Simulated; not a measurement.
MnSb: single-point calculation

- system: MnSb (Fm-3m, 2 atoms in the cell)
- method: DFT PBEsol, scalar-relativistic, plane waves, PAW, no spin polarisation

The structure was built on a prototype by a generator; it need not be a known phase. It belongs to a series of runs on one base structure; here: no spin polarisation. Figures and captions count atoms from 1; the log counts them from 0 in places.

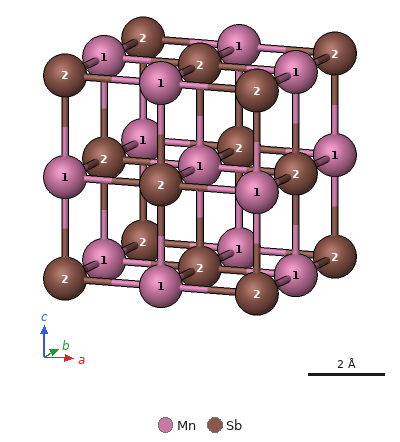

**Figure 1.** The input geometry (ball-and-stick view of the cell 4 times as large as that of the calculation, set on its symmetry axes, seen slightly off an axis; atoms are numbered from 1 in the order of the input). An atom can appear more than once, as a periodic image.

## Input
```yaml
crystal:
  lattice:
    - [0.0, 2.7348463706, 2.7348463706]
    - [2.7348463706, 0.0, 2.7348463706]
    - [2.7348463706, 2.7348463706, 0.0]
  atoms:
    - { symbol: Mn, position: [0.5, 0.5, 0.5] }
    - { symbol: Sb, position: [0.0, 0.0, 0.0] }
basis:
  ecutwfc: 420
  ecutrho_ratio: 4
kpoints:
  mp_grid: { grid: [12, 12, 12] }
hamiltonian:
  xc: pbesol
scf:
  occupations: { method: gaussian, width: 0.05 }
output:
  forces: true
  stress: true
  eigenvalues: true
```

Machine: 4 threads of Arm Neoverse V2, 24 GiB of memory available, shared host.

Run as:
```bash
dft run input.yaml --threads 4 --pin off --max-ram 9216MiB --backend cpu --events-out ev --progress --plain --runs-dir out
```

## Output
```
Engine: dft, aarch64-unknown-linux-gnu
Pseudopotentials: kind: paw
Pseudopotential: Mn, paw, valence charge 15, recommended cutoff 420 eV (normal), Mn.paw
Pseudopotential: Sb, paw, valence charge 15, recommended cutoff 420 eV (normal), Sb.paw
Functional definition: PBEsol
  exchange = pbesol_x
  correlation = pbesol_c
Crystal: 2 atoms, lattice volume = 40.910 Å³
Basis set: ecut = 420 eV, 821 PW (Γ), exchange–correlation on 54×54×54 points (8 copies of the dense FFT grid, shifted against one another)
Bands: 19, of which v1, the nominal top of the filled ones, is band 15 counted from 1 (14 counted from 0)
Symmetry: 48 space group operations
Space group: Fm-3m (ITA 225), of the structure as read, at distance tolerance 3.4e-5 Å
k-points: 72 of 1728
Non-local potential: Mn, projectors of the file, l = 0: 3, l = 1: 2, l = 2: 3, l = 3: 1
Non-local potential: Sb, projectors of the file, l = 0: 2, l = 1: 2, l = 2: 2, l = 3: 2
PAW form: soft (Blöchl's): semilocal exchange-correlation on the pseudo side does not see the compensation charge
PAW frozen core: Mn, regenerated for the run's functional, and the local potential with it (the file was generated under x = pbe(κ = 0.804, μ = 0.2195149727645171), c = pbe(β = 0.06672455060314922))
PAW frozen core: Sb, regenerated for the run's functional, and the local potential with it (the file was generated under x = pbe(κ = 0.804, μ = 0.2195149727645171), c = pbe(β = 0.06672455060314922))
PAW one-centre angular grid: Mn, 590 points (default); XC on 64 Gauss nodes
PAW one-centre angular grid: Sb, 590 points (default); XC on 64 Gauss nodes
Initial density: superposition of atomic densities (neutral atoms: chi_scale 0, normalization atom), corrected by the library's trained network
Initial wavefunctions: pseudopotential atomic-orbital guess
Functional: x = pbesol(κ = 0.804, μ = 0.12345679012345678), c = pbesol(β = 0.046)
SCF iter   1: F=—  HF=-10275.118830 eV  |F-HF|=—  |Δ(HF+E_count)|=         —  Δρ=1.38e-2  dr2=7.21e-2  ethr=1.77e-3  ⟨swp⟩=5.8  Hψ=5908  notcnv=0
preconditioner: auto → Kerker (q_TF=auto, 2.591 Å⁻¹)  [metal: Δε(μ)=0.011 eV  Ē_g=5.356 eV  σ=0.050 eV  W_gap=0.13  n_scr=14 (ndim 8)  ℏωp=20.1 eV  f_vac=0.000  D(μ)=4.93/eV (n_scr^D=64)]
SCF iter   2: F=—  HF=-10275.111680 eV  |F-HF|=—  |Δ(HF+E_count)|=   7.15e-3  Δρ=5.93e-3  dr2=1.55e-2  ethr=2.40e-4  ⟨swp⟩=2.0  Hψ=2183  notcnv=0
SCF iter   3: F=—  HF=-10275.110005 eV  |F-HF|=—  |Δ(HF+E_count)|=   1.68e-3  Δρ=7.70e-4  dr2=4.47e-4  ethr=5.18e-5  ⟨swp⟩=2.0  Hψ=1678  notcnv=0
SCF iter   4: F=—  HF=-10275.109959 eV  |F-HF|=—  |Δ(HF+E_count)|=   4.63e-5  Δρ=1.92e-4  dr2=1.12e-5  ethr=1.49e-6  ⟨swp⟩=2.0  Hψ=1732  notcnv=0
SCF iter   5: F=—  HF=-10275.109951 eV  |F-HF|=—  |Δ(HF+E_count)|=   7.56e-6  Δρ=4.74e-5  dr2=1.19e-6  ethr=3.73e-8  ⟨swp⟩=2.8  Hψ=2439  notcnv=0
SCF iter   6: F=—  HF=-10275.109951 eV  |F-HF|=—  |Δ(HF+E_count)|=   1.66e-7  Δρ=2.62e-5  dr2=3.45e-7  ethr=3.97e-9  ⟨swp⟩=2.3  Hψ=2313  notcnv=0
SCF iter   7: F=-10275.109951 eV  HF=-10275.109951 eV  |F-HF|=4.75e-9  |Δ(HF+E_count)|=   1.59e-8  Δρ=4.59e-6  dr2=9.87e-9  ethr=3.33e-10  ⟨swp⟩=3.8  Hψ=5038  notcnv=0
SCF 1 converged in 7 iterations: F = -10275.109951 eV  dr2 = 9.87e-9
  greatest PAW one-centre occupation: 1.000 electrons in one spin orbital (limit 2), on the Mn atom at site 0 (counted from 0), in its partial waves of l = 1
```

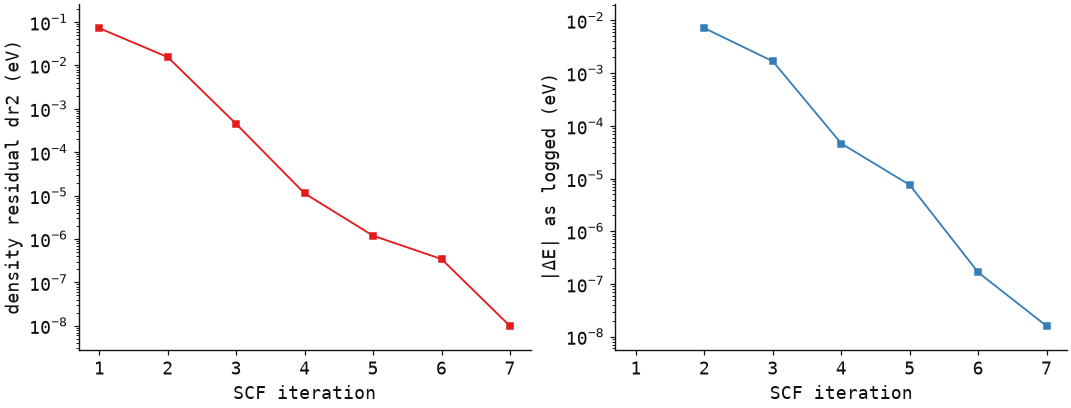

**Figure 2.** Convergence of the self-consistent field: density residual dr2 and size of the energy change against the SCF iteration. The residual falls at every step.

```
SCF converged after 7 iterations
Free energy (F): -10275.109951 eV
Harris-Foulkes:  -10275.109951 eV  (|F-HF|=4.75e-9)
Internal energy: -10275.104086 eV  (E = F + TS)
E sigma→0 (E₀):  -10275.107019 eV
Entropy (-TS):   -0.005865 eV (-2.933 meV/atom)
Fermi energy:    12.396597 eV
--- Per-component energies (eV) ---
  E_band       = -394.234550
  E_kinetic    = 514.477098
  E_local      = -3554.656059  (includes V_loc(G=0)·N_el)
  E_nonlocal   = 612.277257
  E_hartree    = 1537.332848
  E_xc         = -248.712206
  E_vxc        = -239.658777  (∫ρ·V_xc dr)
  E_paw        = -5775.032416  (= ΣΔE_a)
  E_vpaw       = -801.336573  (= ΣTr[D̂ρ^β])
  E_aug_tail   = -0.000012  (compensation charges beyond the density's cutoff)
  E_ewald      = -3361.292104
  E_core_change = 0.501507  (= ΣΔE_core)
  E_smearing   = -0.005865  (= −TS)
  E_closure    = 0.000000  (closes the sum)
  Σ components = -10275.109951   (vs F -10275.109951, Δ=0.00e0)
--- Forces (eV/Å), atoms counted from 1 ---
  atom   1  Mn     0.00000000    -0.00000000    -0.00000000
  atom   2  Sb    -0.00000000     0.00000000     0.00000000
  max |Σ_I F_I| component: 1.25e-28 eV/Å
--- Stress (GPa, compression-positive) ---
      -15.124571       0.000000       0.000000
        0.000000     -15.124571      -0.000000
       -0.000000      -0.000000     -15.124571
  P = ⅓ Tr σ = -15.1246 GPa (-151.246 kbar)
--- Band table (eV; the first three rows and the last of 72) ---
  k-point 0: bands = ["-66.0616", "-34.9809", "-34.9809", "-34.9809", "-16.3627", "-16.3627", "-16.3317", "-16.3317", "-16.3317", "0.8017", "11.6314", "11.6314", "11.6314", "11.7562", "11.7562", "14.1577", "14.1577", "14.1577", "18.7815"]
  k-point 1: bands = ["-66.0616", "-34.9813", "-34.9810", "-34.9810", "-16.3622", "-16.3622", "-16.3314", "-16.3309", "-16.3309", "0.8983", "11.4625", "11.5400", "11.5400", "11.6997", "11.6997", "13.6473", "14.3664", "14.3664", "19.2382"]
  k-point 2: bands = ["-66.0615", "-34.9823", "-34.9812", "-34.9812", "-16.3611", "-16.3611", "-16.3305", "-16.3286", "-16.3286", "1.1836", "10.7737", "11.1581", "11.1581", "11.7821", "11.7821", "12.9133", "14.8379", "14.8379", "19.0308"]
  k-point 71: bands = ["-66.0613", "-34.9844", "-34.9844", "-34.9835", "-16.3653", "-16.3532", "-16.3244", "-16.3244", "-16.3094", "3.6667", "8.7654", "8.7654", "9.3349", "12.3994", "12.3994", "12.4321", "12.4506", "12.9237", "19.4439"]
```

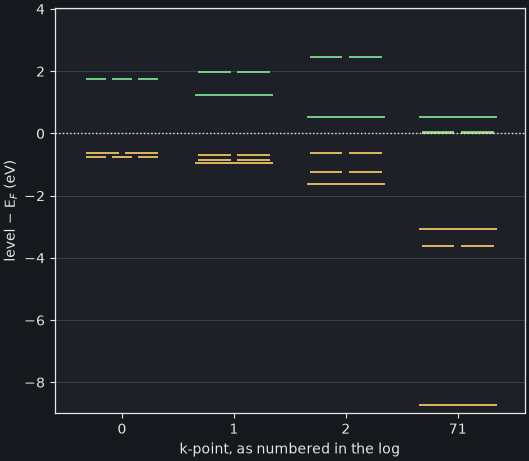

**Figure 3.** Kohn–Sham levels near the Fermi level (dotted) at the few k-points that the log prints; levels within 0.02 eV of each other stand side by side. The system is metallic on the full mesh.

## Results in brief

| quantity | value |
| --- | --- |
| outcome | converged |
| space group (tolerance 0.01 Å) | Fm-3m (225) |
| electrons treated | 30 |
| free energy | −10275.1100 eV |
| Fermi energy | 12.397 eV |
| gap on the k-point mesh | none (metallic) |
| pressure | −15.12 GPa |
| largest force (length of the vector) | under 0.001 eV/Å |
| wall time | 1 s (CPU time 3.3 s) |
| peak memory | 0.37 GiB |

## Remarks

The run has no spin polarisation, so a magnetic state may lie lower. The cell is under a tension of 15.1 GPa at this level, so it is not at its equilibrium volume.
